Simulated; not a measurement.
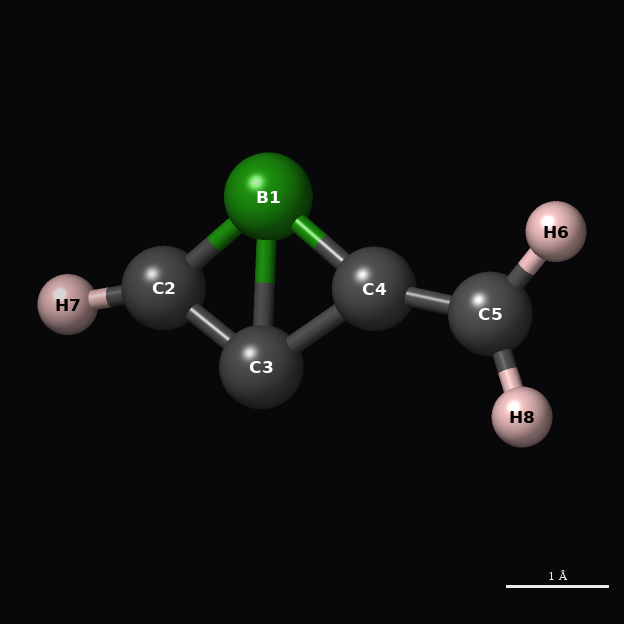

Orthographic view with a scale bar. The geometry was computed by an optimisation with PBE0-D4/def2-TZVP. No frequency run is at hand to confirm it as a minimum.

Reconstruct the coordinates (Å) as seen: x to the right, y up, z towards the viewer, origin at the mean of the atomic positions.

```xyz
8
C4H3B
B   -0.69   1.03  -0.40
C   -1.72   0.13  -0.90
C   -0.76  -0.65  -0.37
C    0.36   0.12   0.18
C    1.50  -0.13   0.79
H    2.15   0.68   1.09
H   -2.66  -0.03  -1.39
H    1.81  -1.14   0.99
```

Timing: the PBE0-D4/def2-TZVP run behind this (8 atoms in its input) took 25 s (wall time) on 2 threads of Arm Neoverse V1. The host was shared, so the time is rough. The program was a development build.
